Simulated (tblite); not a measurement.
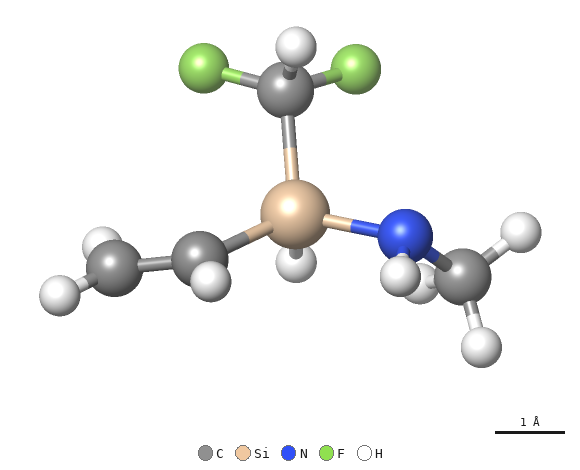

C4H9F2NSi, before the relaxation. The picture is a ball-and-stick view, seen from a free direction.

These are results of GFN2-xTB geometry optimisation, gas phase in tblite 0.8.0, not measurements.

```xyz
17

C     2.5979   -1.0987    0.2195
C     1.4604   -0.9655   -0.4873
Si    0.0878    0.0945    0.0417
N    -1.4459   -0.2258   -0.8404
C    -2.4831   -0.4044    0.1576
C     0.4639    1.9175   -0.0116
F     1.6080    2.2448    0.6795
F    -0.5990    2.5715    0.5905
H     2.6954   -0.5443    1.1381
H     3.3869   -1.7335   -0.1021
H     1.3741   -1.5295   -1.3903
H    -0.1946   -0.2111    1.4716
H    -1.3654   -1.0228   -1.4912
H    -2.8761   -1.4330    0.0947
H    -1.9966   -0.3182    1.1655
H    -3.2427    0.3902    0.1179
H     0.5219    2.2802   -1.0646
```

Q: What does the optimiser find from here?

A: Over 199 geometry steps the energy falls by 22.2 kcal/mol. The atom that moves furthest after the best rigid fit is H15 (1.72 Å). Largest moves by element: H 1.72 Å, Si 0.60 Å, N 0.60 Å, F 0.58 Å, C 0.56 Å. Among the contacts that change: Si3–N4 1.798 → 1.716 Å, Si3–C6 1.862 → 1.942 Å, C2–Si3 1.813 → 1.878 Å, C5–H15 1.122 → 1.086 Å. Bond angles that change, for instance: Si3–N4–C5 107.1° → 125.3°, N4–Si3–H12 105.8° → 118.6°, C2–Si3–N4 113.5° → 105.9°. Among other motions, groups turn about C2–Si3 by about 25°.

History of the run:

```json
{"step": "0", "E − E(0), kcal/mol": "0.00"}
{"step": "1", "E − E(0), kcal/mol": "-4.45"}
{"step": "2", "E − E(0), kcal/mol": "-6.28"}
{"step": "3", "E − E(0), kcal/mol": "-7.85"}
{"step": "4", "E − E(0), kcal/mol": "-10.62"}
{"step": "5", "E − E(0), kcal/mol": "-11.74"}
{"step": "6", "E − E(0), kcal/mol": "-13.79"}
{"step": "7", "E − E(0), kcal/mol": "-14.72"}
{"step": "8", "E − E(0), kcal/mol": "-15.58"}
{"step": "9", "E − E(0), kcal/mol": "-16.12"}
{"step": "10", "E − E(0), kcal/mol": "-16.50"}
{"step": "20", "E − E(0), kcal/mol": "-18.40"}
{"step": "30", "E − E(0), kcal/mol": "-19.31"}
{"step": "40", "E − E(0), kcal/mol": "-19.55"}
{"step": "50", "E − E(0), kcal/mol": "-19.68"}
{"step": "60", "E − E(0), kcal/mol": "-19.89"}
{"step": "70", "E − E(0), kcal/mol": "-20.02"}
{"step": "80", "E − E(0), kcal/mol": "-20.24"}
{"step": "90", "E − E(0), kcal/mol": "-20.34"}
{"step": "100", "E − E(0), kcal/mol": "-20.38"}
{"step": "109", "E − E(0), kcal/mol": "-20.39"}
{"step": "119", "E − E(0), kcal/mol": "-21.17"}
{"step": "129", "E − E(0), kcal/mol": "-21.76"}
{"step": "139", "E − E(0), kcal/mol": "-21.99"}
{"step": "149", "E − E(0), kcal/mol": "-22.05"}
{"step": "159", "E − E(0), kcal/mol": "-22.12"}
{"step": "169", "E − E(0), kcal/mol": "-22.14"}
{"step": "179", "E − E(0), kcal/mol": "-22.15"}
{"step": "189", "E − E(0), kcal/mol": "-22.17"}
{"step": "199", "E − E(0), kcal/mol": "-22.18"}
```

The structure at the end:

```xyz
17

C     2.8065   -0.8183   -0.2217
C     1.5318   -1.1422   -0.3752
Si    0.1069   -0.2913    0.5047
N    -1.2922   -0.6314   -0.4296
C    -2.5978   -0.0341   -0.2296
C     0.3364    1.6335    0.3838
F     1.5246    2.0165    0.9339
F    -0.6221    2.2980    1.0976
H     3.1125   -0.0079    0.4182
H     3.6013   -1.3405   -0.7325
H     1.2888   -1.9696   -1.0309
H     0.0742   -0.5702    1.9500
H    -1.3764   -1.5667   -0.8006
H    -3.1997   -0.5908    0.4944
H    -2.4769    0.9803    0.1384
H    -3.1367   -0.0020   -1.1780
H     0.3119    2.0487   -0.6338
```

The end point in the same view:

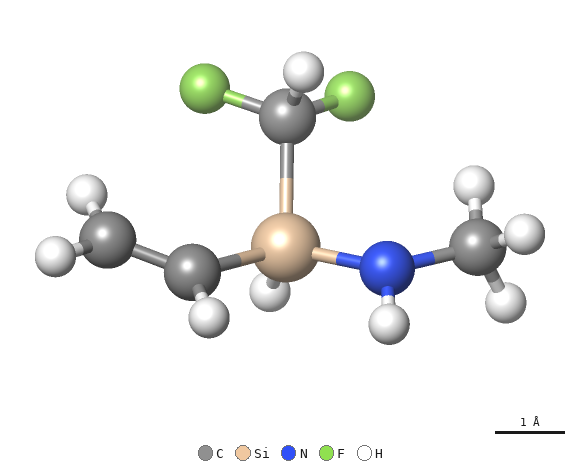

Cost: the GFN2-xTB geometry optimisation behind this (17 atoms in its input) needed 5 s on one thread of Intel Xeon at 2.5 GHz, with a peak memory of 0.18 GiB. The host was shared with other jobs.
